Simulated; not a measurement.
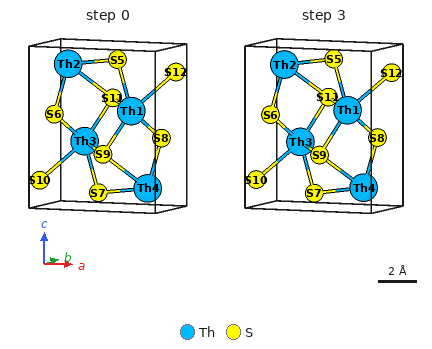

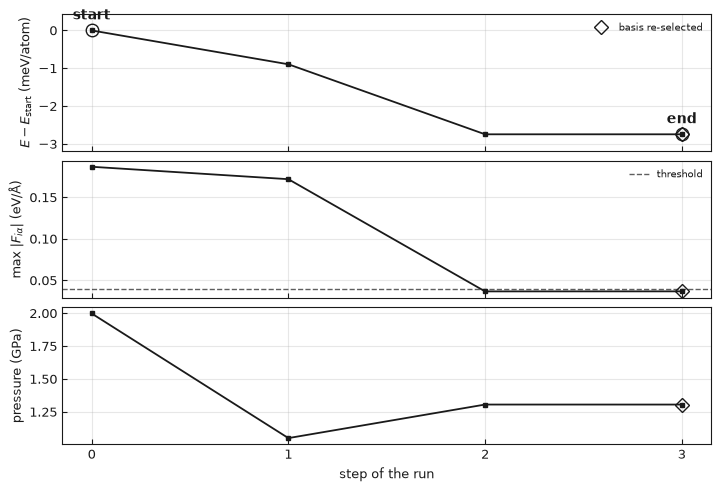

First and last geometry of a relaxation of a crystal of ThS₂ (built on the cotunnite type) (coarse preliminary run), with the history of the run. A ball-and-stick model of the cell of the calculation, seen from a free direction.

Case: volume 22.266 Å^3/atom.

These are results of DFT PBE, scalar-relativistic, plane waves, PAW, not measurements. Settings: plane-wave cutoff 420 eV; k-point mesh 4 × 4 × 2; occupations gaussian; smearing width 0.05 eV; no spin polarisation; cell relaxed at fixed volume; force threshold 0.04 eV/Å; at most 40 steps.

**What do the curves and the structures tell?**

It converged. After 2 accepted moves (3 points after the start) the energy has fallen by 2.7 meV per atom. Largest force component: 0.19 eV/Å at the start, 0.037 eV/Å at the end. The pressure goes from 2.00 to 1.31 GPa. At 1 point the geometry stayed and the basis and grid were re-selected for the new cell (energy shift of less than 0.05 meV per atom at most each time). The largest moves relative to the cell, 0.045 Å, are those of S9, S10, S11 and S12. S12 goes along [−1 0 −1]. By element the largest moves are S 0.045 Å, Th 0.041 Å. The drawn cell changes at constant volume: a 7.229 → 7.240 Å (+0.2 %), b 4.301 → 4.292 Å (−0.2 %), c 8.593 → 8.599 Å (+0.1 %). Some distances before and after: Th1–S12 3.335 → 3.273 Å, Th1–S9 2.862 → 2.917 Å, Th1–S11 2.941 → 2.963 Å, Th1–S5 2.812 → 2.803 Å. The space group stays Pnma (No. 62).

The PBE fixed-volume relaxation behind this (12 atoms in its input) needed 13 s on 8 threads (processor not recorded). The program was a development build.
